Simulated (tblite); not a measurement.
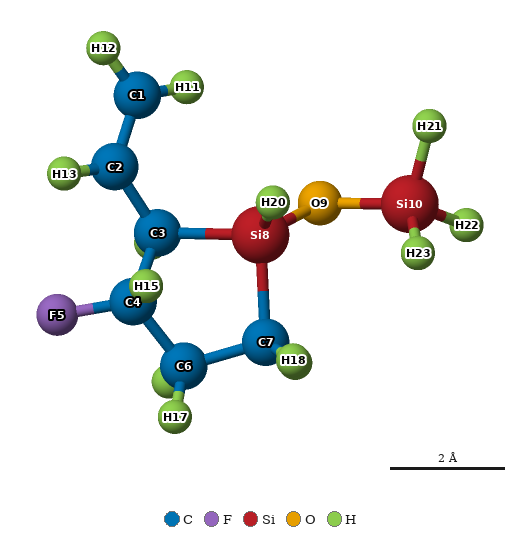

*The input geometry (ball-and-stick view, seen at a tilt; atoms are numbered from 1 in the order of the input).*

## C6H13FOSi2: geometry relaxation (part 1 of 2)

- system: C6H13FOSi2
- method: GFN2-xTB geometry optimisation, gas phase (tblite 0.8.0)

It belongs to a series of runs on one base structure; here: constitutional isomer.

### Input
```
{"job": {"kind": "relax", "xc": "GFN2-xTB", "basis": "xTB"}, "charge": 0, "multiplicity": 1}
C     -2.396100     1.863800    -0.390200
C     -2.331700     0.552800    -0.124600
C     -1.154600    -0.254200    -0.510700
C     -1.195200    -1.532100     0.312000
F     -2.326400    -2.240100     0.049300
C      0.088100    -2.260200     0.021700
C      1.248300    -1.338000     0.299200
Si     0.474900     0.381000     0.182900
O      1.364100     1.278800    -0.930900
Si     2.760500     1.850400    -0.121500
H     -1.581900     2.312500    -0.916200
H     -3.296300     2.415400    -0.069000
H     -3.174500     0.115700     0.425700
H     -1.084600    -0.466200    -1.582700
H     -1.195700    -1.187000     1.386600
H      0.049200    -2.616100    -1.012400
H      0.203400    -3.143200     0.681300
H      1.715100    -1.449700     1.279100
H      1.957300    -1.489800    -0.541800
H      0.331500     1.000900     1.482200
H      2.531700     3.256700     0.286900
H      3.923200     1.866500    -1.019600
H      3.085100     1.109300     1.095700
```

The first line tells a small driver script what to run in tblite; the rest is the geometry in Å.

Machine: 1 CPU thread, shared host.

Launched with:
```bash
OMP_NUM_THREADS=1 python <driver script> task.json out
```

### What the program printed
```
step      E/eV     max force
  0    -864.68262    2.531
  1    -864.94110    1.663
  2    -865.06356    0.896
  3    -865.15466    1.083
  4    -865.24144    0.663
  5    -865.28764    0.533
  6    -865.32691    0.543
  7    -865.35467    0.403
  8    -865.37061    0.332
  9    -865.38251    0.378
 10    -865.39524    0.431
 11    -865.41192    0.430
 12    -865.43126    0.325
 13    -865.44831    0.254
 14    -865.45981    0.199
 15    -865.46956    0.255
 16    -865.47937    0.251
 17    -865.48722    0.195
 18    -865.49497    0.218
 19    -865.50363    0.253
 20    -865.51438    0.274
 21    -865.52831    0.264
 22    -865.54369    0.270
 23    -865.55668    0.220
 24    -865.56578    0.218
 25    -865.57323    0.225
 26    -865.58207    0.209
 27    -865.59260    0.222
 28    -865.60239    0.216
 29    -865.60990    0.156
 30    -865.61594    0.134
 31    -865.62152    0.182
 32    -865.62697    0.204
 33    -865.63167    0.204
 34    -865.63632    0.183
 35    -865.64102    0.155
 36    -865.64951    0.191
 37    -865.65473    0.192
 38    -865.66318    0.156
 39    -865.66943    0.163
 40    -865.67555    0.151
 41    -865.68067    0.143
 42    -865.68529    0.174
 43    -865.68912    0.142
 44    -865.69281    0.142
 45    -865.69646    0.108
 46    -865.69961    0.099
 47    -865.70125    0.075
 48    -865.70288    0.086
 49    -865.70403    0.081
 50    -865.70528    0.080
 51    -865.70672    0.072
 52    -865.70848    0.077
 53    -865.71025    0.086
 54    -865.71154    0.087
 55    -865.71301    0.097
 56    -865.71457    0.102
 57    -865.71835    0.105
 58    -865.72084    0.121
 59    -865.72489    0.156
 60    -865.72904    0.172
 61    -865.73280    0.229
 62    -865.73714    0.276
 63    -865.74296    0.161
 64    -865.74817    0.153
 65    -865.75114    0.115
 66    -865.75482    0.140
 67    -865.75813    0.151
 68    -865.76101    0.158
 69    -865.76353    0.122
 70    -865.76612    0.113
 71    -865.76834    0.125
 72    -865.77087    0.109
 73    -865.77244    0.097
 74    -865.77384    0.087
 75    -865.77519    0.078
 76    -865.77851    0.086
 77    -865.78032    0.107
 78    -865.78214    0.079
 79    -865.78352    0.087
 80    -865.78500    0.101
 81    -865.78668    0.121
 82    -865.78884    0.118
 83    -865.79111    0.095
 84    -865.79295    0.069
 85    -865.79419    0.081
 86    -865.79486    0.077
 87    -865.79604    0.097
 88    -865.79710    0.091
 89    -865.79895    0.067
 90    -865.79952    0.056
 91    -865.80053    0.073
 92    -865.80124    0.082
 93    -865.80201    0.064
 94    -865.80260    0.054
 95    -865.80319    0.050
 96    -865.80379    0.048
 97    -865.80442    0.048
 98    -865.80489    0.044
 99    -865.80520    0.039
100    -865.80547    0.041
101    -865.80577    0.037
102    -865.80615    0.046
103    -865.80658    0.047
104    -865.80706    0.051
105    -865.80750    0.044
106    -865.80783    0.048
107    -865.80803    0.034
108    -865.80817    0.036
109    -865.80834    0.036
110    -865.80854    0.036
111    -865.80870    0.030
112    -865.80882    0.030
113    -865.80895    0.031
114    -865.80913    0.036
115    -865.80935    0.040
116    -865.80952    0.027
117    -865.80966    0.024
118    -865.80981    0.030
119    -865.81008    0.042
120    -865.81051    0.047
121    -865.81106    0.055
122    -865.81166    0.063
123    -865.81233    0.061
124    -865.81304    0.057
125    -865.81367    0.101
126    -865.81412    0.072
127    -865.81482    0.036
128    -865.81536    0.033
129    -865.81574    0.030
130    -865.81619    0.043
131    -865.81649    0.035
132    -865.81667    0.028
133    -865.81681    0.034
134    -865.81692    0.016
135    -865.81701    0.019
136    -865.81709    0.019
137    -865.81717    0.021
138    -865.81726    0.019
139    -865.81735    0.020
140    -865.81744    0.020
141    -865.81750    0.022
142    -865.81755    0.018
143    -865.81762    0.020
144    -865.81770    0.014
145    -865.81776    0.016
146    -865.81781    0.016
147    -865.81787    0.016
148    -865.81792    0.015
149    -865.81797    0.017
150    -865.81800    0.013
151    -865.81803    0.012
152    -865.81806    0.013
153    -865.81810    0.013
154    -865.81814    0.012
155    -865.81817    0.012
156    -865.81820    0.009
```

### Trajectory as extended XYZ (Å, eV, eV/Å), 10 of the 157 frames kept, from step=0 to step=156
```
23
Properties=species:S:1:pos:R:3:forces:R:3 step=0 energy=-864.68262
C    -2.3961    1.8638   -0.3902   -0.9730  -1.0080   0.6560
C    -2.3317    0.5528   -0.1246   -0.7230   1.6990  -0.2870
C    -1.1546   -0.2542   -0.5107   -0.1850  -0.1150   0.5210
C    -1.1952   -1.5321    0.3120    0.4950   0.9860   0.4140
F    -2.3264   -2.2401    0.0493   -0.1630  -0.4840   0.1310
C     0.0881   -2.2602    0.0217   -0.1200  -1.7540   0.9060
C     1.2483   -1.3380    0.2992    0.5220   0.6420  -0.9300
Si    0.4749    0.3810    0.1829    0.5530   0.6370  -1.6940
O     1.3641    1.2788   -0.9309    0.9640  -0.0040   2.3400
Si    2.7605    1.8504   -0.1215   -0.2810   0.7020  -0.8760
H    -1.5819    2.3125   -0.9162   -0.0320   0.4670  -0.0970
H    -3.2963    2.4154   -0.0690    0.9000  -0.0760  -0.4370
H    -3.1745    0.1157    0.4257    0.5780  -0.1870  -0.3430
H    -1.0846   -0.4662   -1.5827   -0.2990   0.0010   0.1510
H    -1.1957   -1.1870    1.3866   -0.3910  -0.7280  -0.6380
H     0.0492   -2.6161   -1.0124    0.1430   0.1030   0.1250
H     0.2034   -3.1432    0.6813   -0.3320   0.0640  -0.3900
H     1.7151   -1.4497    1.2791    0.0680  -0.5400  -0.3430
H     1.9573   -1.4898   -0.5418    0.1200   0.1280   0.9130
H     0.3315    1.0009    1.4822   -0.1460   0.2620   0.2380
H     2.5317    3.2567    0.2869   -0.2260  -0.4250  -0.1460
H     3.9232    1.8665   -1.0196   -0.4240  -0.2690  -0.0660
H     3.0851    1.1093    1.0957   -0.0490  -0.1010  -0.1470
23
Properties=species:S:1:pos:R:3:forces:R:3 step=17 energy=-865.48722
C    -2.4282    1.9290   -0.4037    0.0160  -0.1180  -0.0090
C    -2.3556    0.6385   -0.1199    0.0330   0.0230  -0.0150
C    -1.1901   -0.2517   -0.4409   -0.0540   0.0640  -0.0210
C    -1.2032   -1.5770    0.3147   -0.1210  -0.0050  -0.0450
F    -2.2764   -2.3611   -0.0657   -0.1290  -0.0090  -0.0090
C     0.0877   -2.3417    0.0512   -0.0370   0.0410  -0.0640
C     1.2638   -1.3963    0.2896    0.0390  -0.0370   0.0880
Si    0.5043    0.3439    0.1759   -0.0310  -0.0110   0.0170
O     1.4797    1.3541   -0.6303    0.0880   0.0310   0.0560
Si    2.8838    2.0156   -0.1085    0.0500   0.0890  -0.0800
H    -1.6210    2.4635   -0.8879   -0.0870  -0.1320   0.0940
H    -3.3184    2.4953   -0.1733    0.1260  -0.0050  -0.0320
H    -3.2034    0.1544    0.3541    0.1060  -0.0360  -0.0220
H    -1.2368   -0.4891   -1.5079    0.1240   0.0520  -0.0050
H    -1.3204   -1.4019    1.3898   -0.1030   0.0160   0.0270
H     0.0675   -2.6663   -0.9885   -0.0060  -0.0490  -0.0730
H     0.1331   -3.2309    0.6795   -0.0160  -0.0310   0.0010
H     1.7096   -1.5925    1.2599   -0.0150   0.0420   0.1900
H     2.0581   -1.5833   -0.4302   -0.0010   0.0690  -0.1080
H     0.2281    1.0064    1.4518    0.0260  -0.0420   0.1810
H     2.5741    3.3965    0.2487   -0.0050  -0.0310  -0.0530
H     3.7828    1.8365   -1.2358    0.0070   0.0450  -0.0950
H     3.3763    1.2852    1.0604   -0.0120   0.0350  -0.0240
23
Properties=species:S:1:pos:R:3:forces:R:3 step=35 energy=-865.64102
C    -2.3957    1.9011   -0.4177    0.0350   0.0540   0.0430
C    -2.3383    0.6149   -0.1272    0.0630   0.1020   0.0990
C    -1.1263   -0.2276   -0.3681   -0.0400   0.1070  -0.0440
C    -1.2791   -1.6202    0.2240   -0.0570   0.0960  -0.0240
F    -2.3127   -2.3045   -0.3953    0.0070  -0.0520  -0.0170
C     0.0221   -2.3893    0.0537   -0.0670  -0.0170  -0.0500
C     1.1991   -1.4875    0.4470   -0.0370  -0.0710   0.0260
Si    0.5218    0.2946    0.4604   -0.0870  -0.0330   0.0120
O     1.5208    1.3488   -0.2634   -0.0720  -0.0580   0.0100
Si    2.9343    2.1664   -0.2364   -0.0170   0.0380  -0.0380
H    -1.5437    2.4032   -0.8476   -0.0110   0.0320   0.0100
H    -3.2668    2.5044   -0.2280   -0.0250  -0.0510  -0.0530
H    -3.1946    0.1052    0.3008    0.0740   0.0430  -0.0180
H    -1.0135   -0.3410   -1.4520    0.1010   0.0020   0.0060
H    -1.5644   -1.5542    1.2797   -0.0150   0.0040   0.0560
H     0.0775   -2.6713   -0.9971    0.1010  -0.0250  -0.0860
H    -0.0199   -3.3074    0.6393    0.0930  -0.0350   0.0130
H     1.5749   -1.7917    1.4200    0.0730   0.0390   0.0680
H     2.0198   -1.6079   -0.2596    0.0170  -0.0260   0.0440
H     0.2433    0.8366    1.7972    0.0240  -0.0310  -0.0340
H     2.6158    3.5741   -0.0121   -0.0770  -0.0500   0.0500
H     3.5312    1.9634   -1.5483   -0.0260  -0.0680  -0.1060
H     3.7897    1.6170    0.8136   -0.0560  -0.0020   0.0320
23
Properties=species:S:1:pos:R:3:forces:R:3 step=52 energy=-865.70848
C    -2.3215    1.9659   -0.4241    0.0260  -0.0170   0.0500
C    -2.2350    0.6874   -0.1039   -0.0110  -0.0330   0.0060
C    -1.0322   -0.1740   -0.2976    0.0290   0.0370   0.0070
C    -1.2743   -1.6166    0.1215   -0.0540   0.0440  -0.0280
F    -2.2251   -2.2131   -0.6911   -0.0370  -0.0420  -0.0160
C     0.0269   -2.4101    0.0354   -0.0670  -0.0190   0.0010
C     1.1781   -1.5843    0.6244   -0.0010  -0.0470  -0.0090
Si    0.5458    0.2091    0.6991    0.0100   0.0550   0.0160
O     1.5000    1.2693   -0.0543    0.0340   0.0480   0.0030
Si    2.8023    2.1899   -0.3817    0.0090  -0.0120  -0.0530
H    -1.4831    2.5080   -0.8301   -0.0140  -0.0270  -0.0310
H    -3.2344    2.5178   -0.2768    0.0450   0.0300  -0.0060
H    -3.0965    0.1788    0.3090   -0.0350   0.0180   0.0370
H    -0.7671   -0.1691   -1.3615   -0.0310  -0.0130  -0.0010
H    -1.6946   -1.6503    1.1367    0.0350  -0.0070  -0.0440
H     0.2011   -2.6285   -1.0204    0.0390   0.0420   0.0160
H    -0.0982   -3.3623    0.5508    0.0520  -0.0560  -0.0100
H     1.4506   -1.9668    1.6054   -0.0170   0.0050   0.0460
H     2.0644   -1.6814    0.0008    0.0460  -0.0200   0.0010
H     0.3016    0.6887    2.0610   -0.0160   0.0270  -0.0340
H     2.3875    3.5766   -0.1875   -0.0260  -0.0220   0.0130
H     3.1326    1.8907   -1.7752   -0.0040   0.0050   0.0500
H     3.8664    1.8014    0.5430   -0.0120   0.0030  -0.0160
23
Properties=species:S:1:pos:R:3:forces:R:3 step=69 energy=-865.76353
C    -2.1407    1.9999   -0.3973   -0.0110  -0.0160   0.0430
C    -2.1234    0.7488    0.0286    0.0590  -0.0240   0.0090
C    -0.9699   -0.1564   -0.2315    0.0580  -0.0050  -0.0270
C    -1.2395   -1.6426   -0.0520    0.0140   0.0020   0.0270
F    -2.0312   -2.1365   -1.0785   -0.0190   0.0320   0.0350
C     0.0899   -2.3987   -0.0455    0.0210  -0.0070  -0.0330
C     1.0746   -1.6964    0.8962   -0.0130  -0.0040   0.0010
Si    0.5527    0.1338    0.8908   -0.0280   0.0410   0.0330
O     1.5910    1.1543    0.2007    0.1040  -0.0010  -0.0190
Si    2.5811    2.1936   -0.5660   -0.0200  -0.0340  -0.0420
H    -1.3064    2.3935   -0.9580   -0.1120   0.0470  -0.0090
H    -2.9579    2.6684   -0.1921    0.0040   0.0120  -0.0200
H    -2.9412    0.3438    0.6102    0.0120   0.0100  -0.0010
H    -0.6469    0.0058   -1.2654    0.0310  -0.0620  -0.0160
H    -1.8007   -1.8287    0.8728   -0.0160   0.0090  -0.0060
H     0.4756   -2.3795   -1.0663    0.0200   0.0340  -0.0290
H    -0.0711   -3.4455    0.2179    0.0110   0.0130   0.0600
H     0.9960   -2.0982    1.9057   -0.0510  -0.0740  -0.0280
H     2.0992   -1.8701    0.5730   -0.0110  -0.0100  -0.0030
H     0.2700    0.6764    2.2192   -0.0350   0.0090  -0.0350
H     1.9874    3.5141   -0.3843    0.0040   0.0220   0.0020
H     2.6226    1.7941   -1.9746   -0.0140   0.0030   0.0520
H     3.8841    2.0531    0.0792   -0.0090   0.0040   0.0080
```

Cost: the GFN2-xTB geometry optimisation behind this (23 atoms in its input) took 1.9 s of wall time on one thread of Arm Neoverse V1, with a peak memory of 0.18 GiB. The machine was shared with other jobs, which can slow a run.
